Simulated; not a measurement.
Single-point calculation of SrBrCl (part 1 of 2)

- system: SrBrCl (slab, 3 atoms in the cell)
- method: DFT, HSE06 with spin-orbit coupling, plane waves, PAW (unnamed code)

The geometry comes from this level: r2SCAN.

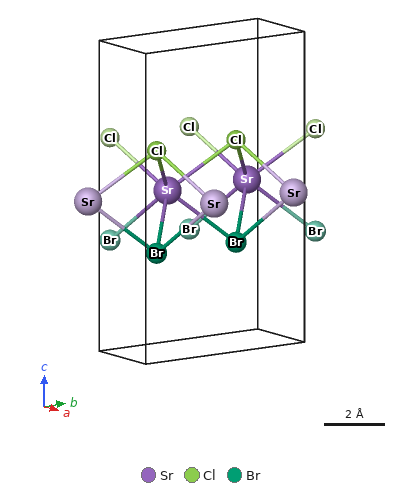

The structure (ball-and-stick view of the 1 × 2 repeat of the cell, with the vacuum cut short, seen slightly off an axis; neighbours outside the cell are drawn fainter). An atom can appear more than once, as a periodic image. Near neighbours in the periodic cell (some may lie outside the picture): Sr has 3 Br at 3.08 Å and 3 Cl at 2.94 Å; Cl has 3 Sr at 2.94 Å; Br has 3 Sr at 3.08 Å.

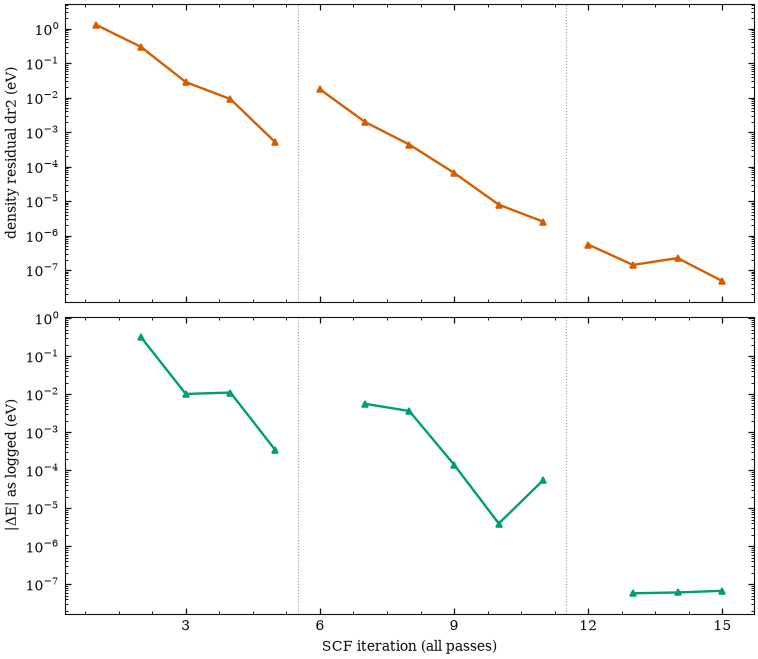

Convergence of the self-consistent field: density residual dr2 and size of the energy change against the SCF iteration. The run starts with a semilocal functional; after that each stretch between dotted lines is one SCF of the hybrid functional between two exact rebuilds of the exchange operator by the outer loop. Early passes are stopped at a loose threshold. The passes take 5, 6 and 4 iterations.

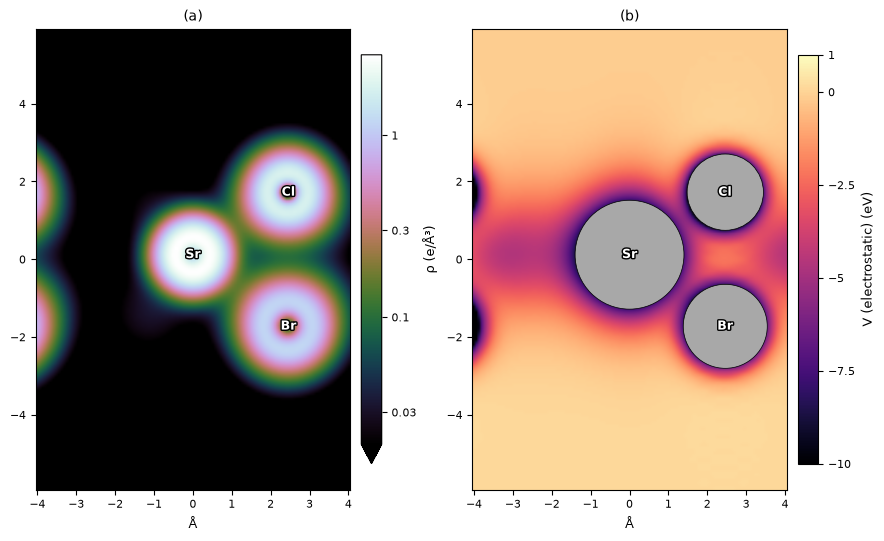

(a) valence electron density; (b) electrostatic potential (local pseudopotential plus Hartree) felt by an electron on the (110) plane of the calculation cell, a cut from vacuum to vacuum. Grey discs, where drawn, cover atomic cores. The section cuts through Sr, Cl and Br sites. Sr–Cl (2.94 Å): the density is about 0.17 e/Å³ at the midpoint. Sr–Br (3.08 Å): ρ is about 0.17 e/Å³ halfway. The density dies away to nearly zero in the vacuum. In a PAW calculation such maps are meaningful between the atoms, not at the nuclei.

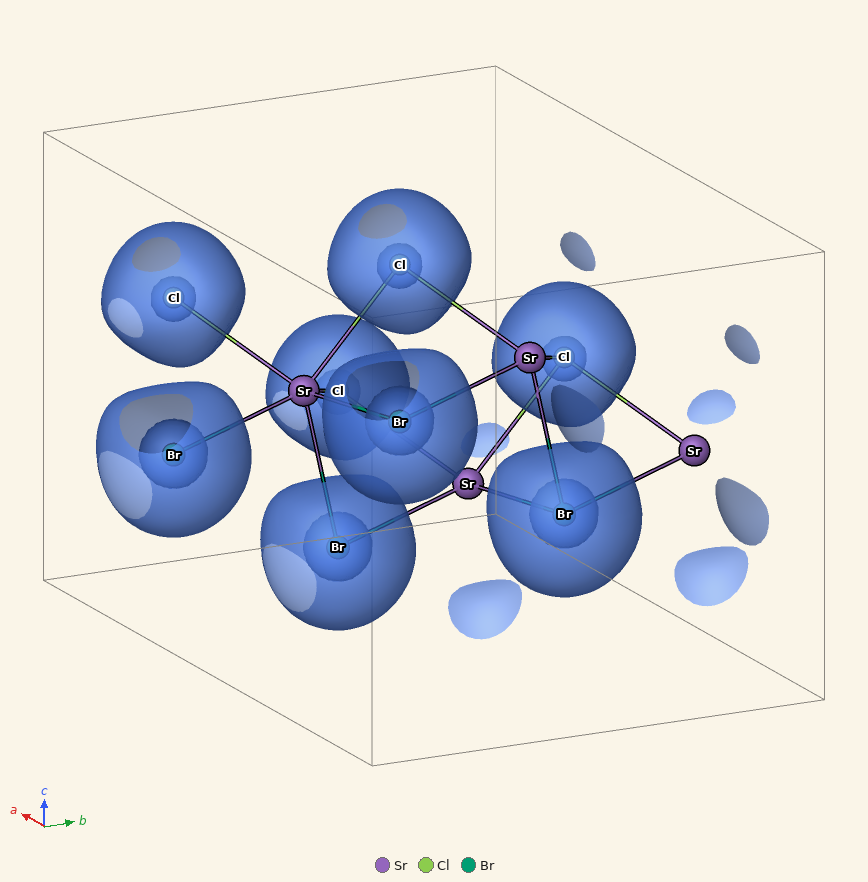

Isosurface of the electron localisation function at 0.7 (blue), seen at an oblique angle. Only the valence region is drawn (cores and ρ < 0.01 e/Å³ removed). Sticks mark near contacts. Along the contacts the grid gives the following. Sr–Cl (2.94 Å): the ELF peaks at about 0.85 in the valence shell of Cl, 0.8 Å from its nucleus, and drops to about 0.10 between the two atoms (a largely ionic contact).

The input that produced these results follows, with the program's output.

### Input
```yaml
crystal:
  lattice:
    - [4.2650281, 0.0, 0.0]
    - [-2.13251405, 3.6936226824, 0.0]
    - [0.0, 0.0, 31.41609736]
  atoms:
    - { symbol: Sr, position: [0.3333333333, 0.6666666667, 0.2889453361] }
    - { symbol: Cl, position: [0.6666666667, 0.3333333333, 0.3401728454] }
    - { symbol: Br, position: [0.6666666667, 0.3333333333, 0.230313838] }
  periodic: [true, true, false]
kpoints:
  mp_grid: { grid: [6, 6, 1] }
  band_path:
    path:
      - [0.0, 0.0, 0.0]
      - [0.5, 0.0, 0.0]
      - [0.3333333333, 0.3333333333, 0.0]
      - [0.166667, 0.166667, 0.0]
      - [0.0, 0.5, 0.0]
    npoints: 1
hamiltonian:
  xc: hse06
scf:
  occupations: { method: fixed }
  n_extra_bands: 8
magnetization:
  noncollinear: true
  spin_orbit: true
output:
  eigenvalues: true
  write_density: true
  write_potential: true
  elf: true
  volumetric_format: npy
```

Launch command:
```bash
dft run input.yaml --threads 4 --pin off --max-ram 5529MiB --backend cpu --events-out ev --progress --plain --runs-dir out
```

### Log
```
scf.n_extra_bands = 8 over 24 filled bands (N_el = 24.0): the run solves 32 bands
Engine: dft, x86_64-unknown-linux-gnu
Pseudopotentials: kind: paw_fr
Pseudopotential: Sr, paw_fr, valence charge 10, recommended cutoff 420 eV (normal), Sr.paw#standard-fr
Pseudopotential: Cl, paw_fr, valence charge 7, recommended cutoff 420 eV (normal), Cl.paw#standard-fr
Pseudopotential: Br, paw_fr, valence charge 7, recommended cutoff 420 eV (normal), Br.paw#standard-fr
Functional definition: HSE06
  parameter a = 0.25
  parameter omega = 0.11/bohr
  exchange = pbe_x - a*pbe_x_sr(omega) + a*exact_x_sr(omega)
  correlation = pbe_c
davidson cushion auto → on  (no smearing: the cushion is to keep the highest requested band from converging to the state above it; pin scf.eigensolver.cushion to override)
non-collinear run that drives no moment, with spin-orbit: no starting moment large enough to seed its density (crystal.atoms[].spin), no starting occupations that ask for one, no magnetisation constraint and no magnetic field, so the semilocal B_xc is pinned to zero
Crystal: 3 atoms, lattice volume = 494.910 Å³
Basis set: ecut = 420 eV, 9639 PW (Γ)
Bands: 32, of which v1, the nominal top of the filled ones, is band 24 counted from 1 (23 counted from 0)
Symmetry: 6 space group operations + 6 with time reversal
Magnetic group: BNS 156.50 (UNI 1280), of the structure as read, at distance tolerance 7.9e-5 Å
k-points: 7 of 36 (time reversal used)
Projection manifold: j_resolved (fully-relativistic pseudo-atomic orbitals)
Non-local potential: Sr, projectors of the file, l = 0: 3, l = 1: 4, l = 2: 4
Non-local potential: Cl, projectors of the file, l = 0: 2, l = 1: 4, l = 2: 4
Non-local potential: Br, projectors of the file, l = 0: 2, l = 1: 4, l = 2: 4
PAW form: soft (Blöchl's): semilocal exchange-correlation on the pseudo side does not see the compensation charge
PAW frozen core: Sr, regenerated for the run's functional, and the local potential with it (the file was generated under x = pbe(κ = 0.804, μ = 0.2195149727645171), c = pbe(β = 0.06672455060314922))
PAW frozen core: Cl, regenerated for the run's functional, and the local potential with it (the file was generated under x = pbe(κ = 0.804, μ = 0.2195149727645171), c = pbe(β = 0.06672455060314922))
PAW frozen core: Br, regenerated for the run's functional, and the local potential with it (the file was generated under x = pbe(κ = 0.804, μ = 0.2195149727645171), c = pbe(β = 0.06672455060314922))
PAW one-centre angular grid: Sr, 110 points (default); XC on 64 Gauss nodes
PAW one-centre angular grid: Cl, 110 points (default); XC on 64 Gauss nodes
PAW one-centre angular grid: Br, 110 points (default); XC on 64 Gauss nodes
Initial density: superposition of atomic densities (neutral atoms: chi_scale 0, normalization atom)
Initial wavefunctions: pseudopotential atomic-orbital guess
Functional: x = pbe(κ = 0.804, μ = 0.2195149727645171), c = pbe(β = 0.06672455060314922), warm-up for x = pbe(κ = 0.804, μ = 0.2195149727645171) + 0.25 (exact − pbe) at short range (hse, ω = 0.20786987370883472 Å⁻¹), c = pbe(β = 0.06672455060314922); HSE06 as pw.x's `hse` composes it (authors' and Libxc's form: `xc: wpbeh`)
iter 1 solved again at ethr=5.48e-3 eV; its pass at ethr=1.00e-1 eV (dr2=1.31e0 eV) is discarded
SCF iter   1: F=—  HF=-7414.661195 eV  |F-HF|=—  |Δ(HF+E_count)|=         —  Δρ=1.10e-2  dr2=1.29e0  dr2_m=0.00e0 (ungated)  ethr=5.48e-3  |M|=0.00e0 ∫|m|=0.00e0 μB  |m|>n=0.0e0 m-floor=0.0e0 τ_xc=0.0e0  β_m=0.30  ⟨swp⟩=7.1  Hψ=1601  notcnv=0
preconditioner: auto → none  [insulator: Δε(μ)=4.870 eV  Ē_g=13.756 eV  n_scr=16 (ndim 8)  ℏωp=7.8 eV  f_vac=0.760]
SCF iter   2: F=—  HF=-7414.346026 eV  |F-HF|=—  |Δ(HF+E_count)|=   3.15e-1  Δρ=5.72e-3  dr2=2.97e-1  dr2_m=0.00e0 (ungated)  ethr=5.39e-3  |M|=0.00e0 ∫|m|=0.00e0 μB  |m|>n=0.0e0 m-floor=0.0e0 τ_xc=0.0e0  β_m=0.42  ⟨swp⟩=3.6  Hψ=522  notcnv=0  defer=1
iter 3 solved again at ethr=1.18e-4 eV; its pass at ethr=1.24e-3 eV (dr2=2.82e-2 eV) is discarded
SCF iter   3: F=—  HF=-7414.335947 eV  |F-HF|=—  |Δ(HF+E_count)|=   1.01e-2  Δρ=2.44e-3  dr2=2.85e-2  dr2_m=0.00e0 (ungated)  ethr=1.18e-4  |M|=0.00e0 ∫|m|=0.00e0 μB  |m|>n=0.0e0 m-floor=0.0e0 τ_xc=0.0e0  β_m=0.56  ⟨swp⟩=4.1  Hψ=1221  notcnv=0  defer=4
SCF iter   4: F=—  HF=-7414.346993 eV  |F-HF|=—  |Δ(HF+E_count)|=   1.10e-2  Δρ=8.72e-4  dr2=9.11e-3  dr2_m=0.00e0 (ungated)  ethr=1.18e-4  |M|=0.00e0 ∫|m|=0.00e0 μB  |m|>n=0.0e0 m-floor=0.0e0 τ_xc=0.0e0  β_m=0.50  ⟨swp⟩=4.9  Hψ=698  notcnv=0  defer=3
SCF iter   5: F=-7414.346400 eV  HF=-7414.346653 eV  |F-HF|=2.53e-4  |Δ(HF+E_count)|=   3.41e-4  Δρ=2.62e-4  dr2=5.13e-4  dr2_m=0.00e0 (ungated)  ethr=3.80e-5  |M|=0.00e0 ∫|m|=0.00e0 μB  |m|>n=0.0e0 m-floor=0.0e0 τ_xc=0.0e0  ⟨swp⟩=4.6  Hψ=670  notcnv=0
SCF 1 stopped early in 5 iterations: F = -7414.346400 eV  dr2 = 5.13e-4
  greatest PAW one-centre occupation: 0.987 electrons in one spin orbital (limit 2), on the Sr atom at site 0 (counted from 0), in its partial waves of l = 0
Projection manifold: j_resolved (fully-relativistic pseudo-atomic orbitals)
Initial density: handed on by an earlier stage of this run
Initial wavefunctions: those handed on with the density
Functional: x = pbe(κ = 0.804, μ = 0.2195149727645171) + 0.25 (exact − pbe) at short range (hse, ω = 0.20786987370883472 Å⁻¹), c = pbe(β = 0.06672455060314922); HSE06 as pw.x's `hse` composes it (authors' and Libxc's form: `xc: wpbeh`)
Exchange kernel: α = 0.2500, screened, ω = 0.2079 Å⁻¹, Wigner–Seitz truncation, v(0) = 1046.8758 eV·Å³, q-mesh 6×6×1, nearest image of the exchange supercell L = 25.59 Å, pair-density grid 20×20×135, without the augmentation charges, whose exchange is taken in its separable form by FFT convolution over the k-point mesh (sized by the pseudopotential files, 25×25×216 at the most)
Frozen-core exchange: fock
```

The unnamed-code run behind this (3 atoms in its input) took 3.7 min on 4 threads of AMD EPYC 9R45 (Zen 5), with a peak memory of 3.7 GiB. The host was shared, so the time is rough. The unnamed code was a development build.
